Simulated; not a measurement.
# W2COF MXene monolayer in a perpendicular field

Aim: how the W2COF MXene monolayer screens a field along its normal, and what the field does to its bands. A positive field points along +c.

Program: an electronic-structure code. Level of theory: plane-wave DFT, PBE-D3(BJ), built-in PAW. Results are calculated unless marked as measured.

## (1) Starting point

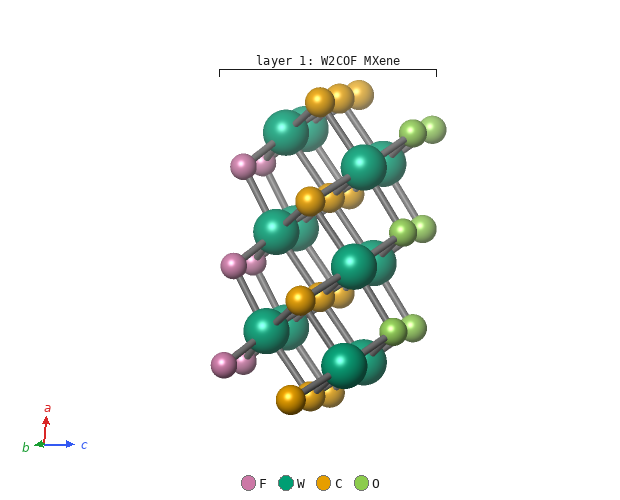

Start, viewed from the side, with the c axis across the page; fluorine pink, tungsten teal, carbon orange, oxygen green. 3×2×1 cells are drawn. Some periodic images of atoms are drawn too.

The cell holds 5 atoms: 1 F, 2 W, 1 C and 1 O. Its edges and angles: a = 3.125 Å, b = 3.125 Å, c = 40.001 Å, α = 90.0°, β = 90.0°, γ = 120.0°. Vacuum lies along c.

## (2) Relaxing the slab

The starting cell is a guess, so the in-plane lattice and the atoms are relaxed first, with the slab cut off from its images along the normal.

Contents of input.yaml:

```yaml
crystal:
  lattice:
    - [3.125408, 0.0, 0.0]
    - [-1.562704, 2.7066827252, 0.0]
    - [0.0, 0.0, 40.0009932554]
  atoms:
    - { symbol: F, position: [0.3333333333, 0.6666666667, 0.4437389813] }
    - { symbol: W, position: [0.6666666667, 0.3333333333, 0.4668782751], spin: 1.0 }
    - { symbol: C, position: [0.0, 0.0, 0.4977075778] }
    - { symbol: W, position: [0.3333333333, 0.6666666667, 0.5285368805], spin: 1.0 }
    - { symbol: O, position: [0.6666666667, 0.3333333333, 0.5562610187] }
  periodic: [true, true, false]
magnetization:
  spin_polarized: true
kpoints:
  mp_grid: { grid: [12, 12, 1] }
hamiltonian:
  xc: pbe
  dispersion: d3bj
scf:
  occupations: { method: fermi_dirac, width: 0.05 }
  convergence: { dr2_threshold: 1.0e-09 }
relax:
  f_tol: 0.004
  max_steps: 90
  cell: {}
output:
  write_potential: true
  write_density: true
  volumetric_format: npy
```

Command:

```bash
$ dft run input.yaml --threads 2 --pin off --max-ram 3072MiB --backend cpu --events-out ev --progress --plain --runs-dir out
```

Numbers of over 12 decimals in the logs are rounded to 6 here.

The log of the run:

```text
Warning: relax.cell: scf.convergence.dr2_threshold = 1e-9 eV is looser than the 2.37779551206e-10 eV advised for a relaxation that steers and ends on the stress (1e-10 eV for each atom of the cell: 5, times the square of relax.cell.stress_2d_tol = 0.05 N/m over 14.5 Å (the atoms' height at the walk's start and 5 Å past either face), 3.448e-2 GPa, over a crystal's default 0.05). What an SCF threshold leaves in a stress goes as its square root, and in the free energy as the threshold itself, and one threshold admits the most on a small cell: [figures from the program's tests cut] Set scf.convergence.dr2_threshold to 2.37779551206e-10 eV or tighter. [rest of the remark cut]
Engine: dft, x86_64-unknown-linux-gnu
Pseudopotentials: kind: paw
Pseudopotential: F, paw, valence charge 7, recommended cutoff 420 eV (normal), F.paw
Pseudopotential: W, paw, valence charge 14, recommended cutoff 420 eV (normal), W.paw
Pseudopotential: C, paw, valence charge 4, recommended cutoff 420 eV (normal), C.paw
Pseudopotential: O, paw, valence charge 6, recommended cutoff 420 eV (normal), O.paw
Functional definition: PBE
  parameter kappa = 0.804
  parameter beta = 0.066725
  exchange = pbe_x(kappa = kappa, mu = beta*pi^2/3)
  correlation = pbe_c(beta = beta)
Crystal: 5 atoms, lattice volume = 338.388 Å³
Basis set: ecut = 420 eV, 6565 PW (Γ), exchange–correlation on 48×48×540 points (8 copies of the dense FFT grid, shifted against one another)
Bands: 29, of which v1, the nominal top of the filled ones, is band 23 counted from 1 (22 counted from 0)
Symmetry: 6 space group operations
Space group: P3m1 (ITA 156), of the structure as read, at distance tolerance 7.0e-5 Å
Magnetic group: BNS 156.49 (UNI 1279), of the structure as read, at distance tolerance 7.0e-5 Å
k-points: 19 of 144 (time reversal used)
Non-local potential: F, projectors of the file, l = 0: 2, l = 1: 2, l = 2: 1
Non-local potential: W, projectors of the file, l = 0: 3, l = 1: 2, l = 2: 2, l = 3: 1
Non-local potential: C, projectors of the file, l = 0: 2, l = 1: 2, l = 2: 1
Non-local potential: O, projectors of the file, l = 0: 2, l = 1: 2, l = 2: 1
PAW form: soft (Blöchl's): semilocal exchange-correlation on the pseudo side does not see the compensation charge
PAW one-centre angular grid: F, 110 points (default); XC on 64 Gauss nodes
PAW one-centre angular grid: W, 590 points (default); XC on 64 Gauss nodes
PAW one-centre angular grid: C, 110 points (default); XC on 64 Gauss nodes
PAW one-centre angular grid: O, 110 points (default); XC on 64 Gauss nodes
Initial density: superposition of atomic densities (neutral atoms: chi_scale 0, normalization atom)
Starting moments: Σ|m| = 2 μB on 2 of 5 sites
Initial wavefunctions: pseudopotential atomic-orbital guess
Functional: x = pbe(κ = 0.804, μ = 0.219515), c = pbe(β = 0.066725)
SCF iter   1: F=—  HF=-22398.481798 eV  |F-HF|=—  |Δ(HF+E_count)|=         —  Δρ=3.09e-2 (↑3.09e-2 ↓2.93e-2)  dr2=2.48e1  dr2_m=6.47e-2  M=1.218 μB ∫|m|=1.263 μB  β_m=0.30  ethr=3.10e-3  ⟨swp⟩=15.9  Hψ=8747  notcnv=0
Mixer restart at iter 1: flushing history
preconditioner: auto → LDOS  [metal: Δε(μ)=0.055 eV  Ē_g=10.573 eV  σ=0.050 eV  W_gap=0.27  n_scr=24 (ndim 8)  ℏωp=10.5 eV  f_vac=0.806  D(μ)=2.98/eV (n_scr^D=16)]
spin=Collinear: LDOS preconditioning applied to the charge; magnetization (m = ρ↑ − ρ↓) channel mixes plain (no charge-response kernel on spin).
SCF iter   2: F=—  HF=-22395.485090 eV  |F-HF|=—  |Δ(HF+E_count)|=    3.00e0  Δρ=1.77e-2 (↑1.77e-2 ↓1.68e-2)  dr2=9.24e0  dr2_m=3.40e-2  M=1.245 μB ∫|m|=1.295 μB  β_m=0.50  ethr=3.10e-3  ⟨swp⟩=4.4  Hψ=2831  notcnv=0  defer=14
SCF iter   3: F=—  HF=-22394.004571 eV  |F-HF|=—  |Δ(HF+E_count)|=    1.48e0  Δρ=3.68e-3 (↑3.68e-3 ↓3.37e-3)  dr2=6.02e-2  dr2_m=9.80e-3  M=1.291 μB ∫|m|=1.335 μB  β_m=0.57  ethr=3.10e-3  ⟨swp⟩=5.3  Hψ=3419  notcnv=0  defer=13
SCF iter   4: F=—  HF=-22394.049389 eV  |F-HF|=—  |Δ(HF+E_count)|=         —  Δρ=1.96e-3 (↑1.96e-3 ↓1.61e-3)  dr2=1.08e-2  dr2_m=5.66e-3  M=1.242 μB ∫|m|=1.278 μB  β_m=0.57  ethr=1.34e-4  ⟨swp⟩=5.4  Hψ=3286  notcnv=0  defer=11
SCF iter   5: F=—  HF=-22394.057458 eV  |F-HF|=—  |Δ(HF+E_count)|=   8.07e-3  Δρ=1.04e-3 (↑1.04e-3 ↓8.59e-4)  dr2=2.17e-3  dr2_m=2.15e-3  M=1.257 μB ∫|m|=1.289 μB  β_m=0.79  ethr=2.39e-5  ⟨swp⟩=4.5  Hψ=2516  notcnv=0  defer=11
SCF iter   6: F=—  HF=-22394.061268 eV  |F-HF|=—  |Δ(HF+E_count)|=   3.81e-3  Δρ=2.81e-4 (↑2.73e-4 ↓2.81e-4)  dr2=1.57e-4  dr2_m=2.09e-4  M=1.273 μB ∫|m|=1.301 μB  β_m=0.88  ethr=4.83e-6  ⟨swp⟩=4.7  Hψ=2951  notcnv=0  defer=12
SCF iter   7: F=—  HF=-22394.061406 eV  |F-HF|=—  |Δ(HF+E_count)|=   1.38e-4  Δρ=9.54e-5 (↑9.54e-5 ↓8.41e-5)  dr2=4.22e-5  dr2_m=1.83e-5  M=1.277 μB ∫|m|=1.303 μB  β_m=0.91  ethr=3.49e-7  ⟨swp⟩=4.0  Hψ=2936  notcnv=0  defer=11
SCF iter   8: F=—  HF=-22394.061425 eV  |F-HF|=—  |Δ(HF+E_count)|=   1.91e-5  Δρ=2.31e-5 (↑2.31e-5 ↓2.30e-5)  dr2=8.76e-6  dr2_m=8.04e-7  M=1.279 μB ∫|m|=1.305 μB  β_m=0.87  ethr=9.38e-8  ⟨swp⟩=3.5  Hψ=2696  notcnv=0  defer=11
SCF iter   9: F=—  HF=-22394.061427 eV  |F-HF|=—  |Δ(HF+E_count)|=   1.89e-6  Δρ=9.86e-6 (↑9.86e-6 ↓7.82e-6)  dr2=6.94e-7  dr2_m=1.47e-7  M=1.279 μB ∫|m|=1.305 μB  β_m=0.92  ethr=1.95e-8  ⟨swp⟩=3.6  Hψ=2326  notcnv=0  defer=11
SCF iter  10: F=—  HF=-22394.061428 eV  |F-HF|=—  |Δ(HF+E_count)|=   9.22e-7  Δρ=3.26e-6 (↑2.50e-6 ↓3.26e-6)  dr2=5.15e-8  dr2_m=1.21e-8  M=1.279 μB ∫|m|=1.305 μB  β_m=0.90  ethr=1.54e-9  ⟨swp⟩=3.8  Hψ=2739  notcnv=0  defer=11
SCF iter  11: F=—  HF=-22394.061428 eV  |F-HF|=—  |Δ(HF+E_count)|=   2.18e-7  Δρ=1.39e-6 (↑1.39e-6 ↓1.00e-6)  dr2=1.06e-8  dr2_m=1.23e-9  M=1.279 μB ∫|m|=1.305 μB  β_m=0.82  ethr=1.14e-10  ⟨swp⟩=3.5  Hψ=2596  notcnv=0  defer=11
SCF iter  12: F=—  HF=-22394.061428 eV  |F-HF|=—  |Δ(HF+E_count)|=   2.79e-8  Δρ=4.43e-7 (↑3.86e-7 ↓4.43e-7)  dr2=2.05e-9  dr2_m=1.21e-10  M=1.279 μB ∫|m|=1.305 μB  β_m=0.72  ethr=2.37e-11  ⟨swp⟩=3.6  Hψ=2503  notcnv=0  defer=11
SCF iter  13: F=-22394.061428 eV  HF=-22394.061428 eV  |F-HF|=4.44e-10  |Δ(HF+E_count)|=   4.15e-9  Δρ=1.21e-7 (↑8.83e-8 ↓1.21e-7)  dr2=1.66e-10  dr2_m=2.08e-11  M=1.279 μB ∫|m|=1.305 μB  ethr=2.22e-12  ⟨swp⟩=10.7  Hψ=9796  notcnv=0
SCF 1 converged in 13 iterations: F = -22394.061428 eV  dr2 = 1.66e-10
  greatest PAW one-centre occupation: 1.000 electrons in one spin orbital (limit 2), on the W atom at site 3 (counted from 0), in its partial waves of l = 0
[...]
relax step   8: F+E_penalty+E_count = -22396.55565026 eV  Δ(F+E_penalty+E_count) = +3.291e-6 eV  max|allowed force component| = 6.294e-3 eV/Å  Δτ_max = 0.0007 Å  P = +0.003 N/m  Ω = 342.770 Å³  energy of the carried Pulay correction = -2.493e-3 eV  fix = [c, alpha, beta]  reactions: c +0.000 N/m  (7 SCF iters, accepted)
relax step   9: F+E_penalty+E_count = -22396.55564724 eV  Δ(F+E_penalty+E_count) = +3.013e-6 eV  max|allowed force component| = 6.217e-4 eV/Å  Δτ_max = 0.0002 Å  P = -0.001 N/m  Ω = 342.779 Å³  energy of the carried Pulay correction = -2.498e-3 eV  fix = [c, alpha, beta]  reactions: c -0.000 N/m  (6 SCF iters, accepted)
relax step  10: F+E_penalty+E_count = -22396.55848193 eV  Δ(F+E_penalty+E_count) = -2.835e-3 eV  max|allowed force component| = 4.756e-4 eV/Å  Δτ_max = 0.0000 Å  P = +0.087 N/m  Ω = 342.779 Å³  fix = [c, alpha, beta]  reactions: c +0.000 N/m  stress off target by 8.74e-2 N/m on what of the cell is left free  SCF on the basis re-selected at this cell (its energy is not comparable with the rows above)  (6 SCF iters)
relax step  11: F+E_penalty+E_count = -22396.55838396 eV  Δ(F+E_penalty+E_count) = +9.797e-5 eV  max|allowed force component| = 1.696e-3 eV/Å  Δτ_max = 0.0006 Å  P = -0.005 N/m  Ω = 342.963 Å³  energy of the carried Pulay correction = -1.099e-4 eV  fix = [c, alpha, beta]  reactions: c -0.000 N/m  (7 SCF iters, accepted)
iter 1 solved again at ethr=1.55e-7 eV; its pass at ethr=3.10e-3 eV (dr2=6.98e-5 eV) is discarded
SCF iter   1: F=—  HF=-22396.558475 eV  |F-HF|=—  |Δ(HF+E_count)|=         —  Δρ=4.18e-6 (↑4.18e-6 ↓4.18e-6)  dr2=7.62e-9  dr2_m=1.10e-11  M=-0.000 μB ∫|m|=0.000 μB  β_m=0.65  ethr=1.55e-7  ⟨swp⟩=7.8  Hψ=15424  notcnv=0
eigensolver tolerance schedule: the retry pair's looser diagonalisation over-reported the residual by 9151.98 of it (diagonalisation noise at 0.84 of the residual, at the tolerance the schedule requests for it); recorded, not acted on — ethr = c·dr2/N_el stays at c = 1.0e-1
preconditioner: auto → LDOS  [metal: Δε(μ)=0.038 eV  Ē_g=10.606 eV  σ=0.050 eV  W_gap=0.18  n_scr=22 (ndim 8)  ℏωp=10.8 eV  f_vac=0.815  D(μ)=1.18/eV (n_scr^D=10)]
spin=Collinear: LDOS preconditioning applied to the charge; magnetization (m = ρ↑ − ρ↓) channel mixes plain (no charge-response kernel on spin).
SCF iter   2: F=—  HF=-22396.558429 eV  |F-HF|=—  |Δ(HF+E_count)|=   4.59e-5  Δρ=1.62e-6 (↑1.60e-6 ↓1.62e-6)  dr2=5.51e-9  dr2_m=3.24e-12  M=-0.000 μB ∫|m|=0.000 μB  β_m=0.48  ethr=1.69e-11  ⟨swp⟩=7.7  Hψ=5363  notcnv=0
SCF iter   3: F=—  HF=-22396.558440 eV  |F-HF|=—  |Δ(HF+E_count)|=   1.04e-5  Δρ=1.05e-6 (↑1.05e-6 ↓1.04e-6)  dr2=8.82e-10  dr2_m=1.99e-12  M=-0.000 μB ∫|m|=0.000 μB  β_m=0.53  ethr=1.23e-11  ⟨swp⟩=3.2  Hψ=1985  notcnv=0
SCF iter   4: F=-22396.558457 eV  HF=-22396.558452 eV  |F-HF|=4.48e-6  |Δ(HF+E_count)|=   1.29e-5  Δρ=3.91e-7 (↑3.90e-7 ↓3.91e-7)  dr2=2.59e-10  dr2_m=5.41e-13  M=-0.000 μB ∫|m|=0.000 μB  ethr=1.96e-12  ⟨swp⟩=16.3  Hψ=11060  notcnv=0
the starting moments were not kept: the SCF closed with an absolute magnetisation of 1.1e-6 μB, where they sum to 2 μB in size (2 sites). That is at most 0.1 of that sum. Measured as dr2_m measures the in/out step, that magnetisation stands 1.8e-13 eV from none, at or under the dr2_threshold of 1.0e-9 eV: it is no larger than a step whose dr2_m would equal this threshold.
SCF 12 converged in 4 iterations: F = -22396.558457 eV  dr2 = 2.59e-10
relax step  12: F+E_penalty+E_count = -22396.55845688 eV  Δ(F+E_penalty+E_count) = -7.292e-5 eV  max|allowed force component| = 1.692e-3 eV/Å  Δτ_max = 0.0000 Å  P = -0.004 N/m  Ω = 342.963 Å³  fix = [c, alpha, beta]  reactions: c -0.000 N/m  stress off target by 4.33e-3 N/m on what of the cell is left free  SCF on the basis re-selected at this cell (its energy is not comparable with the rows above)  (4 SCF iters)
basis re-selected at this cell: Δ(F+E_penalty+E_count) = -7.292e-5 eV, ΔP = +0.000 N/m vs the last step (what re-selecting the basis moved, of the pressure what is left beyond the Pulay correction that the steps carried, after the strain that the cell walked since its last selection, with what the two solves' SCF thresholds leave and, on support functions, any second-order correction that the steps lacked; it is no m [...]
WARN: The output density's exchange-correlation potential varies sharply where the density is thin. Do not read a vacuum level from v_tot or v_xc, or from such a field of the output density. On a cell that repeats whose density bears no net charge and no dipole along the vacuum's axis use v_es (v_loc + v_h of the components); under efield.dipole_correction with no amplitude use v_es + v_field, which holds any externa [...]
SCF converged after 4 iterations
Magnetization: -0.0000 μB (22.5000 up, 22.5000 down)
Absolute magnetization: 0.0000 μB (∫|ρ↑−ρ↓|, with the PAW one-centre terms)
Spin contamination: 0.0000 ħ² per cell (⟨S²⟩ above its minimum at these occupations)
Per-site moments (μB) at R_I (Å): [(8.53202135542568e-9, 0.967576), (-2.5159851151786986e-7, 0.834200), (1.404855676953782e-7, 0.834200), (-7.021800157642688e-8, 0.871814), (1.8027972073988202e-7, 0.871814)]
Free energy (F): -22396.558457 eV
Harris-Foulkes:  -22396.558452 eV  (|F-HF|=4.48e-6)
Internal energy: -22396.548990 eV  (E = F + TS)
E sigma→0 (E₀):  -22396.553723 eV
Entropy (-TS):   -0.009467 eV (-1.893 meV/atom)
Fermi energy:    -5.307859 eV
--- Per-component energies (eV) ---
  E_band       = -1253.526435
  E_kinetic    = 1375.894304
  E_local      = -177255.429790  (includes V_loc(G=0)·N_el)
  E_nonlocal   = 150.001049
  E_hartree    = 87784.187790
  E_xc         = -736.009533
  E_vxc        = -734.214039  (∫ρ·V_xc dr)
  E_paw        = -17582.497933  (= ΣΔE_a)
  E_vpaw       = -358.159306  (= ΣTr[D̂ρ^β])
  E_aug_tail   = 0.004414  (compensation charges beyond the density's cutoff)
  E_ewald      = 83868.397650
  E_disp       = -1.096941  (pairwise vdW)
  E_smearing   = -0.009467  (= −TS)
  E_closure    = 0.000000  (closes the sum)
  Σ components = -22396.558457   (vs F -22396.558457, Δ=0.00e0)
--- Forces (eV/Å), atoms counted from 1 ---
  atom   1  F      0.00000000    -0.00000000     0.00169227
  atom   2  W      0.00000000    -0.00000000    -0.00155138
  atom   3  C     -0.00000000     0.00000000    -0.00125033
  atom   4  W      0.00000000     0.00000000     0.00139276
  atom   5  O      0.00000000    -0.00000000    -0.00028186
  max |Σ_I F_I| component: 1.47e-6 eV/Å
--- 2D stress c σ (N/m, compression-positive) ---
       -0.004335       0.000000      -0.000000
        0.000000      -0.004335       0.000000
       -0.000000       0.000000      -0.000000
  P = ½ c Tr σ = -0.0043 N/m
--- Band table (eV; the first three rows and the last of 38) ---
  k-point 0 ↑: bands = [... 19 lower, -9.4605, -7.9076, -7.9076, -5.9372, -4.4974, -4.1246, -4.1246, -3.6230, ... 2 higher]
  k-point 1 ↑: bands = [... 19 lower, -9.2914, -7.9375, -7.7503, -5.9839, -4.4551, -4.0473, -3.9111, -3.7552, ... 2 higher]
  k-point 2 ↑: bands = [... 19 lower, -9.2940, -7.9936, -7.3325, -6.1074, -4.3033, -3.9535, -3.8293, -3.3810, ... 2 higher]
  k-point 18 ↓: bands = [... 19 lower, -10.1816, -6.8110, -6.7101, -6.2518, -4.3316, -3.0855, -3.0850, -1.5810, ... 2 higher]
  the weakly bound empty levels are not read free of the cell's end (no_gap_told)
--- Relaxed structure (10 steps of the walk, 10 accepted, 2 SCFs on fresh bases) ---
  F+E_penalty+E_count = -22396.55845688 eV   max|allowed force component| = 1.692e-3 eV/Å   (the final SCF, on the basis selected at the relaxed cell)
  cell:  # Å, volume = 342.9627 Å³
    - [3.146464, 0, 0]
    - [-1.573232, 2.724918, 0]
    - [0, 0, 40.0009932554]
  atoms:
    - { symbol: F, position: [0.333333, 0.666667, 0.438090] }
    - { symbol: W, position: [0.666667, 0.333333, 0.475186] }
    - { symbol: C, position: [0, 0, 0.497401] }
    - { symbol: W, position: [0.333333, 0.666667, 0.527721] }
    - { symbol: O, position: [0.666667, 0.333333, 0.554724] }
```

The job ended after 9.2 min (2 threads of Intel Xeon at 2.50GHz (Skylake/Cascade Lake), shared host; peak memory 0.79 GiB).

Step by step:

```
step  energy less that of the first step (eV)  largest force component (eV/Å)  volume (Å³)
   1                                   0.0000                          7.9673       338.39
   2                                  -1.8936                          5.5665       338.39
   3                                  -2.2503                          3.7804       340.35
   4                                  -2.4787                          0.5837       346.38
   5                                  -2.4934                          0.0854       343.43
   6                                  -2.4942                          0.0135       342.81
   7                                  -2.4942                          0.0074       342.76
   8                                  -2.4942                          0.0063       342.77
   9                                  -2.4942                          0.0006       342.78
 10*                                  -2.4971                          0.0005       342.78
  11                                  -2.4970                          0.0017       342.96
 12*                                  -2.4970                          0.0017       342.96
```

Relaxation steps marked * repeat the geometry before them on a plane-wave basis chosen anew for their cell, so energy and pressure can jump there.

Forces are held to the 6 operations that the run works with; a distortion that breaks them can't arise in this run.

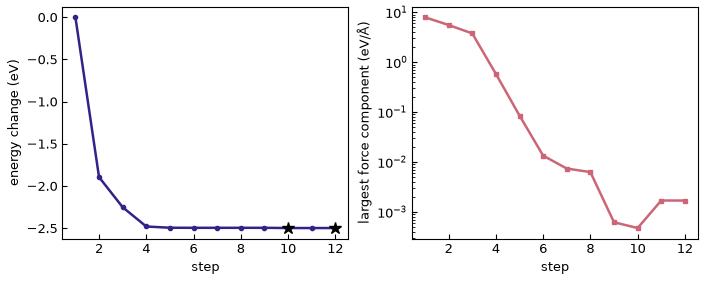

Energy and largest force along the relaxation. Stars mark steps on a basis chosen anew.

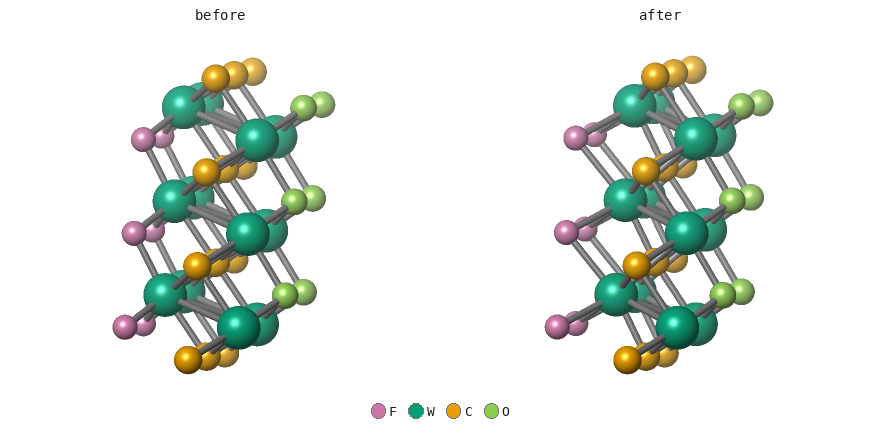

Before and after, at one scale.

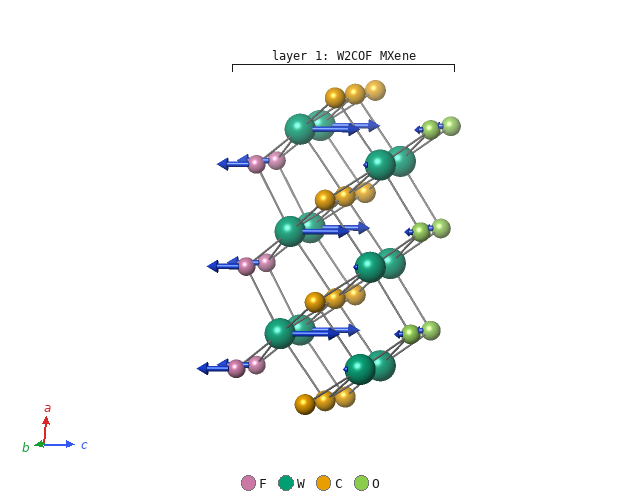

Displacements in the relaxation, exaggerated, measured against the changing cell; the longest in the cell stands for 0.33 Å. 3×2×1 cells are drawn. Some periodic images of atoms are drawn too.

```
cell as run  before  after  change
      a (Å)   3.125  3.146  +0.7 %
      b (Å)   3.125  3.146  +0.7 %
```

The atoms that moved most (Å, along periodic axes as changes of fractional coordinates times the final cell, across vacuum about the mean position):

```
atom     dx     dy      dz  length
  W2  0.000  0.000   0.332   0.332
  F1  0.000  0.000  -0.226   0.226
  O5  0.000  0.000  -0.061   0.061
  W4  0.000  0.000  -0.033   0.033
  C3  0.000  0.000  -0.012   0.012
```

Final coordinates:

```xyz
5
Lattice="3.1465 0.0000 0.0000 -1.5732 2.7249 0.0000 0.0000 0.0000 40.0010" Properties=species:S:1:pos:R:3
F     0.0000    1.8166   17.5240
W     1.5732    0.9083   19.0079
C     0.0000    0.0000   19.8965
W     0.0000    1.8166   21.1094
O     1.5732    0.9083   22.1895
```

This step gave:

- energy at zero smearing: -22396.5537 eV

The lattice constant a goes from 3.125 to 3.146 Å.

(Part 1 of 2 ends here.)

[Logs are printed without paths, hosts, clocks, repeated set-up lines and the standing remarks that a program may print on its own settings, such as how far it seeks lower states.]

[Hosts, paths, dates, database ids (printed as entryN), source tags and the programs' standing remarks are cut or masked in the printed files.]

[Maps of the electrostatic potential energy from the program leave out the sawtooth potential of an applied field or a dipole correction, so their vacuum need not be flat; planar profiles and work functions include it.]
